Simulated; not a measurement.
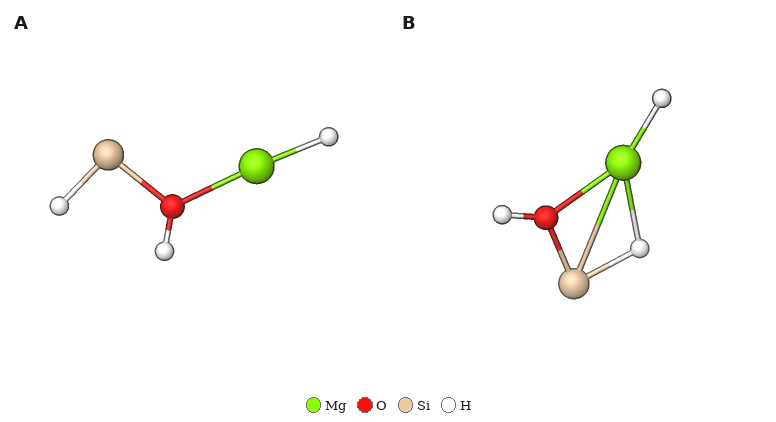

2 stationary structures of one formula. State: charge +1, singlet. Geometries: PBE0-D4/def2-TZVP. Electronic energies: RHF-CCSD(T) (frozen core)/def2-TZVPP, without zero-point energy. No frequency run is at hand to confirm each as a minimum.

Which structure is the most stable?

B is lowest (Cs); A lies 4.4 kcal/mol above it (Cs).

Of two timed runs behind this (CCSD(T)/def2-TZVPP; inputs of 6 atoms), the shorter needed 30 s of wall time and the longer 31 s, on 2 threads of Arm Neoverse N1. The hosts were shared with other jobs. The program was a development build.
